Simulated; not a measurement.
# I(V) of Ni(111) / 5 layers graphene / Ni(111), part 2 of 3

How much leaks through the barrier in Ni(111) / 5 layers graphene / Ni(111)?

unnamed code; plane-wave DFT, PBE+D3(BJ), PAW files, collinear spin; relaxation of a short slab with its lowest layers held; PAW set soft_1 (the session's first sound run).

So far. Step 2 (Relaxing the junction's middle): The largest force component on a free atom ends at 0.0066 eV/Å, under the tolerance of 0.03, after 5 steps.

## 3. The bias sweep

This step: plane-wave DFT, PBE, PAW files, collinear spin; density and current solved under bias between two reservoirs (Landauer), middle relaxed in a short slab, bulk layers laid on; PAW set soft_1.

System of this step: Ni(111) / 5 layers graphene / Ni(111). The cell holds 37 atoms: 27 Ni and 10 C. Cell: a = 2.492 Å, b = 2.492 Å, c = 82.447 Å, α = 90.0°, β = 90.0°, γ = 120.0°. It derives from C and Ni. Regions: left lead, 14 atoms (14 Ni); barrier, 10 atoms (10 C); right lead, 13 atoms (13 Ni). Vacuum lies along c.

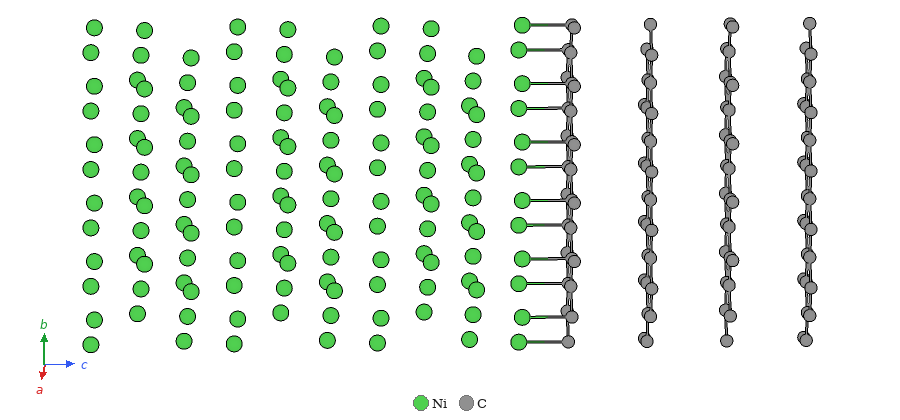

The cell of this step (nickel green, carbon grey). Drawn is a stretch of 30 Å of the 68 Å that the atoms span along c, seen along the normal of the bc plane, with neighbouring cells across it.

The input, input.yaml:

```yaml
crystal:
  lattice:
    - [2.4918442969, 0.0, 0.0]
    - [-1.2459221485, 2.1580004634, 0.0]
    - [0.0, 0.0, 82.4471188907]
  atoms:
    - { symbol: Ni, position: [0.6666666667, 0.3333333333, 0.0849029062], spin: 1.0 }
    - { symbol: Ni, position: [0.0, 0.0, 0.1095803282], spin: 1.0 }
    - { symbol: Ni, position: [0.3333333333, 0.6666666667, 0.1342577503], spin: 1.0 }
    - { symbol: Ni, position: [0.6666666667, 0.3333333333, 0.1589351723], spin: 1.0 }
    - { symbol: Ni, position: [0.0, 0.0, 0.1836125943], spin: 1.0 }
    - { symbol: Ni, position: [0.3333333333, 0.6666666667, 0.2082900164], spin: 1.0 }
    - { symbol: Ni, position: [0.6666666667, 0.3333333333, 0.2329674384], spin: 1.0 }
    - { symbol: Ni, position: [0.0, 0.0, 0.2576448604], spin: 1.0 }
    - { symbol: Ni, position: [0.3333333333, 0.6666666667, 0.2823222825], spin: 1.0 }
    - { symbol: Ni, position: [0.6666666667, 0.3333333333, 0.3069997045], spin: 1.0 }
    - { symbol: Ni, position: [0.0, 0.0, 0.3316771266], spin: 1.0 }
    - { symbol: Ni, position: [0.3333333333, 0.6666666667, 0.3563545486], spin: 1.0 }
    - { symbol: Ni, position: [0.6666666667, 0.3333333333, 0.3804577441], spin: 1.0 }
    - { symbol: Ni, position: [0.0, 0.0, 0.4046572719], spin: 1.0 }
    - { symbol: C, position: [0.0, 0.0, 0.4302807745] }
    - { symbol: C, position: [0.3333333333, 0.6666666667, 0.4302865906] }
    - { symbol: C, position: [0.0, 0.0, 0.4708737295] }
    - { symbol: C, position: [0.6666666667, 0.3333333333, 0.4708690139] }
    - { symbol: C, position: [0.0, 0.0, 0.5120947184] }
    - { symbol: C, position: [0.3333333333, 0.6666666667, 0.5120946512] }
    - { symbol: C, position: [0.0, 0.0, 0.5531417894] }
    - { symbol: C, position: [0.6666666667, 0.3333333333, 0.5531473435] }
    - { symbol: C, position: [0.0, 0.0, 0.5935720204] }
    - { symbol: C, position: [0.3333333333, 0.6666666667, 0.5935215813] }
    - { symbol: Ni, position: [0.0, 0.0, 0.6194181901], spin: 1.0 }
    - { symbol: Ni, position: [0.3333333333, 0.6666666667, 0.6436454514], spin: 1.0 }
    - { symbol: Ni, position: [0.6666666667, 0.3333333333, 0.6683228734], spin: 1.0 }
    - { symbol: Ni, position: [0.0, 0.0, 0.6930002955], spin: 1.0 }
    - { symbol: Ni, position: [0.3333333333, 0.6666666667, 0.7176777175], spin: 1.0 }
    - { symbol: Ni, position: [0.6666666667, 0.3333333333, 0.7423551396], spin: 1.0 }
    - { symbol: Ni, position: [0.0, 0.0, 0.7670325616], spin: 1.0 }
    - { symbol: Ni, position: [0.3333333333, 0.6666666667, 0.7917099836], spin: 1.0 }
    - { symbol: Ni, position: [0.6666666667, 0.3333333333, 0.8163874057], spin: 1.0 }
    - { symbol: Ni, position: [0.0, 0.0, 0.8410648277], spin: 1.0 }
    - { symbol: Ni, position: [0.3333333333, 0.6666666667, 0.8657422497], spin: 1.0 }
    - { symbol: Ni, position: [0.6666666667, 0.3333333333, 0.8904196718], spin: 1.0 }
    - { symbol: Ni, position: [0.0, 0.0, 0.9150970938], spin: 1.0 }
magnetization:
  spin_polarized: true
kpoints:
  mp_grid: { grid: [9, 9, 1] }
hamiltonian:
  xc: pbe
  pseudopotentials: { kind: paw, paw: { folder: soft_1 } }
scf:
  occupations: { method: fermi_dirac, width: 0.1 }
  max_iter: 80
output:
  current_voltage:
    leads: [[4, 5], [31, 32]]
    bias: [0.25, 0.5, 1.0]
    kmesh: [24, 24]
    de: 0.036
    electrode_ends: [13, 24]
  write_potential: true
  write_density: true
  volumetric_format: npy
  elf: true
```

Run with:

```sh
> dft run input.yaml --threads 4 --pin off --max-ram 15360MiB --backend cpu --events-out ev --progress --plain --runs-dir out
```

Numbers of over 12 decimals in the logs are rounded to 6 here.

The log of the run:

```text
[...]
Crystal: 37 atoms, lattice volume = 443.351 Å³
Basis set: ecut = 420 eV, 8369 PW (Γ)
Bands: 332, of which v1, the nominal top of the filled ones, is band 263 counted from 1 (262 counted from 0)
Symmetry: 6 space group operations
[...]
k-points: 12 of 81 (time reversal used)
[...]
Starting moments: Σ|m| = 27 μB on 27 of 37 sites
[...]
SCF iter   1: F=—  HF=-160164.403010 eV  |F-HF|=—  |Δ(HF+E_count)|=         —  Δρ=4.60e-2 (↑4.01e-2 ↓4.60e-2)  dr2=3.58e1  dr2_m=3.23e-1  M=23.167 μB ∫|m|=24.537 μB  β_m=0.30  ethr=3.10e-3  ⟨swp⟩=6.0  Hψ=30615  notcnv=0  defer=287
[...]
SCF iter  22: F=-160179.869013 eV  HF=-160179.869013 eV  |F-HF|=3.80e-8  |Δ(HF+E_count)|=   2.33e-9  Δρ=5.98e-7 (↑1.90e-7 ↓5.98e-7)  dr2=3.90e-8  dr2_m=2.34e-10  M=15.684 μB ∫|m|=18.177 μB  ethr=1.51e-11  ⟨swp⟩=1.1  Hψ=16259  notcnv=0
SCF 1 converged in 22 iterations: F = -160179.869013 eV  dr2 = 3.90e-8
[...]
bias +0 V, iteration  1: dr2 2.67e-1 eV, mean Fermi level 12.6655 eV
bias +0 V, iteration  2: dr2 9.65e-2 eV, mean Fermi level 12.6661 eV
bias +0 V, iteration  3: dr2 1.45e-2 eV, mean Fermi level 12.6644 eV
bias +0 V, iteration  4: dr2 3.07e-2 eV, mean Fermi level 12.6669 eV
bias +0 V, iteration  5: dr2 4.60e-2 eV, mean Fermi level 12.6650 eV
bias +0 V, iteration  6: dr2 5.22e-3 eV, mean Fermi level 12.6668 eV
bias +0 V, iteration  7: dr2 1.69e-3 eV, mean Fermi level 12.6661 eV
bias +0 V, iteration  8: dr2 6.57e-4 eV, mean Fermi level 12.6660 eV
bias +0 V, iteration  9: dr2 1.83e-3 eV, mean Fermi level 12.6650 eV
bias +0 V, iteration 10: dr2 8.40e-3 eV, mean Fermi level 12.6654 eV
bias +0 V, iteration 11: dr2 1.43e-3 eV, mean Fermi level 12.6644 eV
bias +0 V, iteration 12: dr2 1.80e-3 eV, mean Fermi level 12.6651 eV
bias +0 V, iteration 13: dr2 9.32e-5 eV, mean Fermi level 12.6650 eV
bias +0 V, iteration 14: dr2 7.13e-5 eV, mean Fermi level 12.6654 eV
bias +0 V, iteration 15: dr2 4.45e-5 eV, mean Fermi level 12.6652 eV
bias +0 V, iteration 16: dr2 2.55e-5 eV, mean Fermi level 12.6653 eV
bias +0 V, iteration 17: dr2 5.21e-6 eV, mean Fermi level 12.6653 eV
bias +0 V, iteration 18: dr2 2.08e-6 eV, mean Fermi level 12.6652 eV
bias +0 V, iteration 19: dr2 1.49e-6 eV, mean Fermi level 12.6653 eV
bias +0 V, iteration 20: dr2 5.82e-7 eV, mean Fermi level 12.6652 eV
bias +0 V, iteration 21: dr2 1.59e-7 eV, mean Fermi level 12.6652 eV
bias +0 V, iteration 22: dr2 7.04e-8 eV, mean Fermi level 12.6652 eV
bias +0.25 V, iteration  1: dr2 1.53e3 eV, mean Fermi level 12.6591 eV
bias +0.25 V, iteration  2: dr2 8.99e2 eV, mean Fermi level 12.6621 eV
bias +0.25 V, iteration  3: dr2 6.84e0 eV, mean Fermi level 12.6682 eV
bias +0.25 V, iteration  4: dr2 9.32e0 eV, mean Fermi level 12.6490 eV
bias +0.25 V, iteration  5: dr2 6.24e-1 eV, mean Fermi level 12.6702 eV
bias +0.25 V, iteration  6: dr2 2.82e-1 eV, mean Fermi level 12.6668 eV
bias +0.25 V, iteration  7: dr2 1.11e-1 eV, mean Fermi level 12.6667 eV
bias +0.25 V, iteration  8: dr2 7.10e-2 eV, mean Fermi level 12.6687 eV
bias +0.25 V, iteration  9: dr2 1.47e-1 eV, mean Fermi level 12.6642 eV
bias +0.25 V, iteration 10: dr2 6.47e-3 eV, mean Fermi level 12.6657 eV
bias +0.25 V, iteration 11: dr2 4.44e-3 eV, mean Fermi level 12.6661 eV
bias +0.25 V, iteration 12: dr2 2.11e-3 eV, mean Fermi level 12.6658 eV
bias +0.25 V, iteration 13: dr2 2.71e-4 eV, mean Fermi level 12.6663 eV
bias +0.25 V, iteration 14: dr2 2.43e-4 eV, mean Fermi level 12.6660 eV
bias +0.25 V, iteration 15: dr2 9.28e-5 eV, mean Fermi level 12.6664 eV
bias +0.25 V, iteration 16: dr2 3.60e-5 eV, mean Fermi level 12.6661 eV
bias +0.25 V, iteration 17: dr2 1.15e-5 eV, mean Fermi level 12.6663 eV
bias +0.25 V, iteration 18: dr2 8.13e-6 eV, mean Fermi level 12.6662 eV
[...]
bias +1 V, iteration 10: dr2 1.02e-5 eV, mean Fermi level 12.6816 eV
bias +1 V, iteration 11: dr2 2.88e-5 eV, mean Fermi level 12.6816 eV
bias +1 V, iteration 12: dr2 3.56e-5 eV, mean Fermi level 12.6815 eV
bias +1 V, iteration 13: dr2 9.16e-6 eV, mean Fermi level 12.6816 eV
bias +1 V, iteration 14: dr2 9.97e-7 eV, mean Fermi level 12.6815 eV
bias +1 V, iteration 15: dr2 1.77e-6 eV, mean Fermi level 12.6815 eV
bias +1 V, iteration 16: dr2 2.98e-6 eV, mean Fermi level 12.6815 eV
bias +1 V, iteration 17: dr2 1.17e-6 eV, mean Fermi level 12.6814 eV
bias +1 V, iteration 18: dr2 3.46e-7 eV, mean Fermi level 12.6814 eV
bias +1 V, iteration 19: dr2 9.77e-7 eV, mean Fermi level 12.6814 eV
bias +1 V, iteration 20: dr2 1.50e-7 eV, mean Fermi level 12.6814 eV
bias +1 V, iteration 21: dr2 2.81e-8 eV, mean Fermi level 12.6814 eV
transmission: 626 of 6222 steps passed
transmission: 1246 of 6222 steps passed
[...]
transmission: 6222 of 6222 steps passed
[...]
SCF converged after 22 iterations
Magnetization: 15.6838 μB (270.8419 up, 255.1581 down)
Absolute magnetization: 18.2053 μB (∫|ρ↑−ρ↓|, with the PAW one-centre terms)
[...]
Per-site moments (μB) at R_I (Å): [(0.676979, 1.027886), (0.670623, 1.027886), (0.627894, 1.027886), (0.616492, 1.027886), (0.616589, 1.027886), (0.620835, 1.027886), (0.620213, 1.027886), (0.624183, 1.027886), (0.622550, 1.027886), (0.620530, 1.027886), (0.615896, 1.027886), (0.602921, 1.012003), (0.588902, 1.012003), (0.534268, 0.871441), (-0.011858, 0.593450), (0.021356, 0.593450), (-0.000605344, 0.593450), (0.000 [...]
Free energy (F): -160179.869013 eV
[...]
Internal energy: -160178.373246 eV  (E = F + TS)
E sigma→0 (E₀):  -160179.121129 eV
Entropy (-TS):   -1.495768 eV (-40.426 meV/atom)
Fermi energy:    12.662684 eV
[...]
--- Band table (eV; the first three rows and the last of 24) ---
  k-point 0 ↑: bands = [... 259 lower, 11.5518, 11.5916, 11.5916, 11.6646, 11.6646, 11.7007, 11.7007, 11.7874, ... 65 higher]
  k-point 1 ↑: bands = [... 259 lower, 11.5637, 11.5969, 11.5987, 11.6294, 11.6641, 11.6906, 11.7227, 11.7552, ... 65 higher]
  k-point 2 ↑: bands = [... 259 lower, 11.6781, 11.7036, 11.7174, 11.7440, 11.7689, 11.8248, 11.8336, 11.8579, ... 65 higher]
  k-point 11 ↓: bands = [... 259 lower, 12.7831, 12.7869, 12.7872, 12.7883, 12.8010, 12.8944, 13.0052, 13.3127, ... 65 higher]
--- Current–voltage curve ---
  leads      : [4, 5] from 7.00 to 29.38 and [31, 32] from 53.07 to 75.45 Å, reservoirs outside 21.24 and 61.21
  electrodes : end at 33.36 and 51.07 Å
  density    : 362 bands, filled at a thermal energy of 1.000e-1 eV; current at 300 K
  bias (V)   current (A)   every other point   every other energy   edges, levels   drop (V)   electrons moved   misfit (meV)   iterations
        +0      0.0000e0            0.0000e0             0.0000e0        0.0000e0     +0.000            0.00e0           26.0   22
     +0.25    1.8559e-11          1.7304e-11           1.8788e-11      2.2344e-11     +0.250           1.13e-3           26.2   23
      +0.5    2.6357e-11          2.8287e-11           2.6418e-11      3.7925e-11     +0.500           3.13e-3           26.3   19
        +1    1.5245e-10          1.3578e-10           1.5495e-10      9.5541e-10     +0.999           6.94e-3           26.6   21
  At 0 V the conductance is 1.4179e-9 S, 2.6368e10 S/m².
  At 0.25, 0.5, 1 V, more electrons lie in bound states, which couple to no lead and are filled by their side, than have moved since 0 V: before a thin film that holds them the field can be low. See output.current_voltage.electrode_ends.
```

It took 73 min on 4 threads of Arm Neoverse V1, shared host; peak memory 6.4 GiB; 4.7 h of CPU time.

Reading the cycles: dr2 is the Hartree energy of the density residual (eV), the measure of convergence; HF is the Harris–Foulkes estimate of the energy, which meets the free energy F at convergence.

This step gave:

| Property | Result |
| --- | --- |
| free energy | -160179.8690 eV |
| energy at zero smearing | -160179.1211 eV |
| Fermi energy | 12.66 eV |
| magnetization | 15.68 μB |
| absolute magnetization | 18.21 μB |
| conductance at 0 V | 2.64e10 S/m² |
| conductance at 0 V per cell | 1.83e-5 G₀ |
| current at 0.25 V | 1.86e-11 A |
| voltage drop at 0.25 V | 0.2497 V |
| current at 0.5 V | 2.64e-11 A |
| voltage drop at 0.5 V | 0.4995 V |
| current at 1 V | 1.52e-10 A |
| voltage drop at 1 V | 0.9991 V |
| cell area | 5.377 Å² |
| I/V at the lowest positive bias, per cell | 9.58e-7 G₀ |

Cell area 5.377 Å². The current through one cell by bias:

| bias (V) | I (pA) | current ampere up (pA) | current_ampere down (pA) |
| --- | --- | --- | --- |
| 0.000 | 0 | 0 | 0 |
| 0.250 | 18.6 | 5.29 | 13.3 |
| 0.500 | 26.4 | 11.9 | 14.4 |
| 1.000 | 152 | 49.1 | 103 |

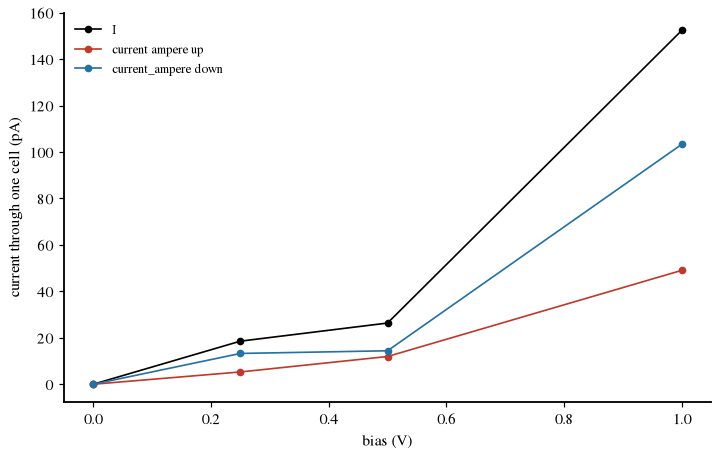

Current through one cell, plotted against bias.

Curves for up to five of the biases; the window between the two Fermi levels is ±V/2. Transmission per spin, zone mean, spin up against energy, zero at the mean Fermi level; read off at these points:

| energy (eV) | 0 V | 0.25 V | 0.5 V | 1 V |
| --- | --- | --- | --- | --- |
| -0.7 | - | - | - | 4.2e-7 |
| -0.6 | - | - | - | 5.0e-7 |
| -0.5 | - | - | 6.2e-7 | 5.4e-7 |
| -0.4 | - | - | 6.2e-7 | 5.7e-7 |
| -0.3 | - | 5.7e-7 | 6.9e-7 | 6.4e-7 |
| -0.2 | 5.5e-7 | 5.6e-7 | 6.2e-7 | 8.0e-7 |
| -0.1 | 5.4e-7 | 5.5e-7 | 5.4e-7 | 1.5e-6 |
| 0.0 | 5.3e-7 | 5.4e-7 | 6.1e-7 | 1.5e-6 |
| 0.1 | 5.5e-7 | 5.5e-7 | 6.5e-7 | 1.0e-6 |
| 0.2 | 5.7e-7 | 6.3e-7 | 6.2e-7 | 5.6e-7 |
| 0.3 | - | 6.1e-7 | 6.6e-7 | 6.2e-7 |
| 0.4 | - | - | 7.6e-7 | 6.5e-7 |
| 0.5 | - | - | 8.4e-7 | 7.1e-7 |
| 0.6 | - | - | - | 1.4e-6 |
| 0.7 | - | - | - | 1.9e-6 |

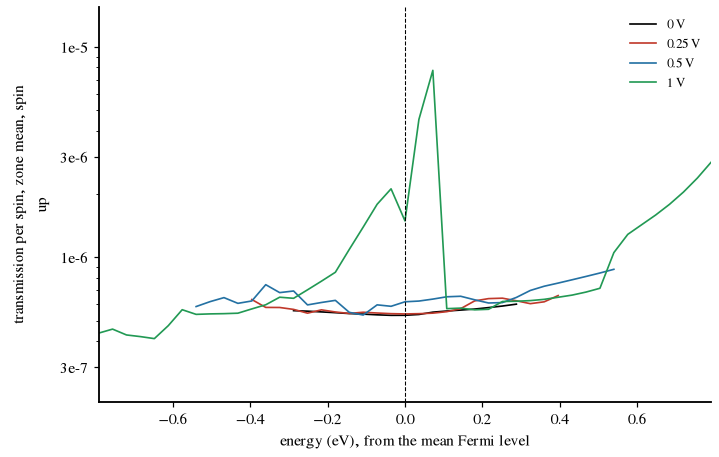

Transmission per spin, zone mean, spin up, plotted against energy.

Curves for up to five of the biases; the window between the two Fermi levels is ±V/2. The transmission per spin, zone mean, spin down by energy, zero at the mean Fermi level; read off at these points:

| energy (eV) | 0 V | 0.25 V | 0.5 V | 1 V |
| --- | --- | --- | --- | --- |
| -0.60 | - | - | - | 6.7e-7 |
| -0.40 | - | - | 4.3e-7 | 2.7e-5 |
| -0.20 | 5.7e-7 | 6.8e-7 | 7.0e-7 | 5.6e-7 |
| -0.04 | 2.3e-5 | 1.6e-6 | 6.8e-7 | 5.9e-7 |
| 0.00 | 1.9e-5 | 1.7e-6 | 6.3e-7 | 5.9e-7 |
| 0.20 | 2.8e-6 | 7.4e-7 | 6.7e-7 | 8.8e-7 |
| 0.40 | - | - | 9.4e-7 | 1.6e-6 |
| 0.60 | - | - | - | 1.6e-6 |

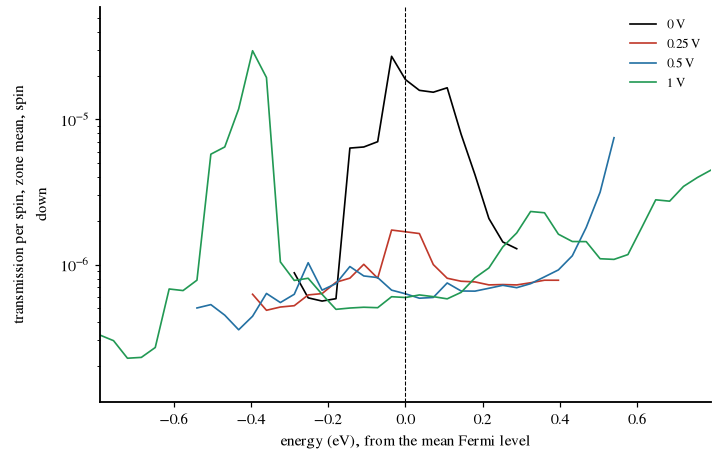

Transmission per spin, zone mean, spin down against energy.

The open channels of the leads at 0 V, zone mean by energy, zero at the Fermi level:

| energy (eV) | channels left up | channels_left down | channels right up | channels_right down |
| --- | --- | --- | --- | --- |
| -0.288 | 0.536 | 1.57 | 0.536 | 1.57 |
| -0.252 | 0.557 | 1.58 | 0.557 | 1.58 |
| -0.216 | 0.578 | 1.43 | 0.578 | 1.45 |
| -0.180 | 0.578 | 1.53 | 0.578 | 1.49 |
| -0.144 | 0.578 | 1.56 | 0.578 | 1.56 |
| -0.108 | 0.599 | 1.70 | 0.599 | 1.70 |
| -0.072 | 0.599 | 1.67 | 0.599 | 1.65 |
| -0.036 | 0.620 | 1.71 | 0.620 | 1.71 |
| 0.000 | 0.630 | 1.80 | 0.630 | 1.78 |
| 0.036 | 0.651 | 1.73 | 0.651 | 1.73 |
| 0.072 | 0.651 | 1.80 | 0.651 | 1.80 |
| 0.108 | 0.651 | 1.98 | 0.651 | 1.98 |
| 0.144 | 0.651 | 1.93 | 0.651 | 1.93 |
| 0.180 | 0.641 | 1.58 | 0.641 | 1.58 |
| 0.216 | 0.661 | 1.30 | 0.661 | 1.30 |
| 0.252 | 0.661 | 1.09 | 0.661 | 1.09 |
| 0.288 | 0.661 | 1.09 | 0.661 | 1.09 |

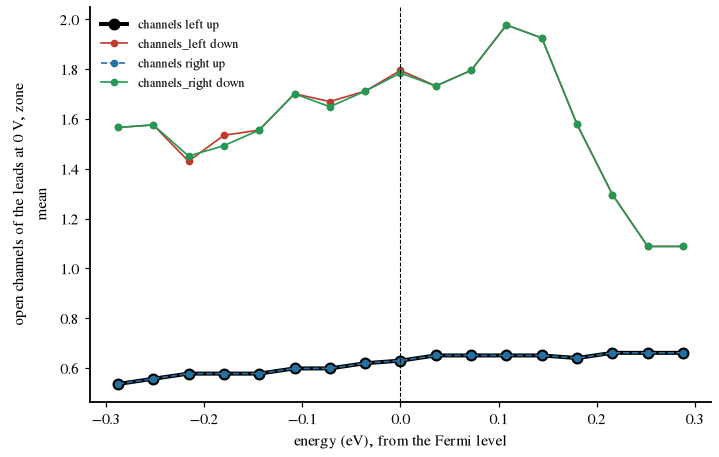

Open channels of the leads at 0 V, zone mean, plotted against energy.

The Hartree potential energy less that at 0 V, planar mean by z:

| z (Å) | 0.25 V (eV) | 0.5 V (eV) | 1 V (eV) |
| --- | --- | --- | --- |
| 0 | 0.00106 | 0.00948 | 0.015 |
| 10 | 0.126 | 0.260 | 0.517 |
| 20 | 0.126 | 0.259 | 0.516 |
| 30 | 0.126 | 0.259 | 0.516 |
| 40 | 0.0246 | -0.0145 | 0.00793 |
| 50 | -0.123 | -0.238 | -0.481 |
| 60 | -0.124 | -0.240 | -0.483 |
| 70 | -0.124 | -0.240 | -0.484 |
| 80 | -0.0558 | -0.105 | -0.214 |

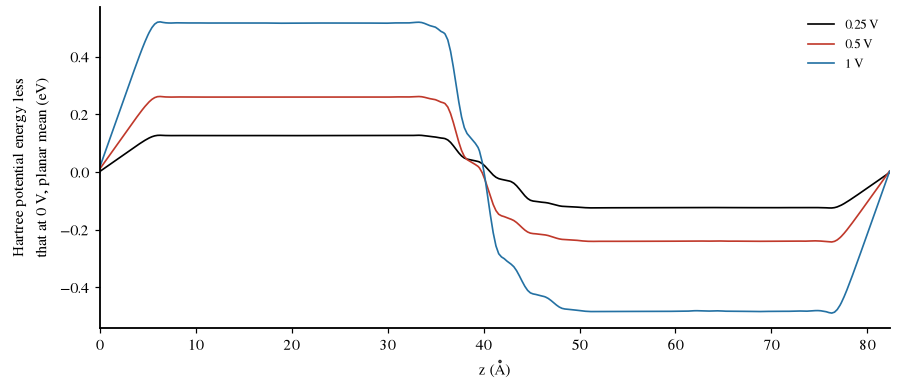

Hartree potential energy less that at 0 V, planar mean against z.

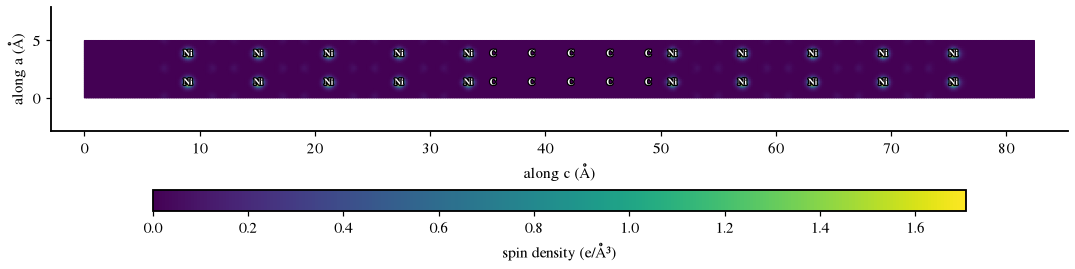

Spin density in the ca plane at fractional y = 0.000, with atoms of Ni and C within 0.2 Å of it. The map starts off the cell's origin, so that atoms lie inside it.

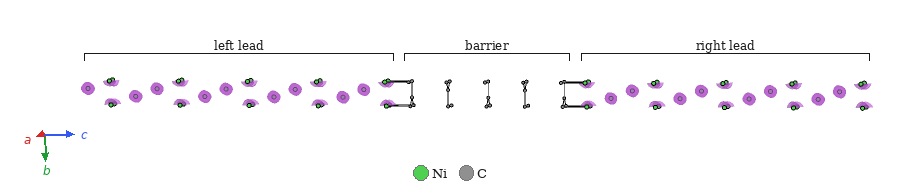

Surface of spin density = 0.21 e/Å³, which holds about 70 % of the integral of its size. Bonds to atoms that aren't drawn are left out.

(Part 2 of 3 ends here.)

[Logs are printed without paths, hosts, clocks, repeated set-up lines and the standing remarks that a program may print on its own settings, such as how far it seeks lower states.]

[Hosts, paths, dates, database ids (printed as entryN), source tags and the programs' standing remarks are cut or masked in the printed files.]
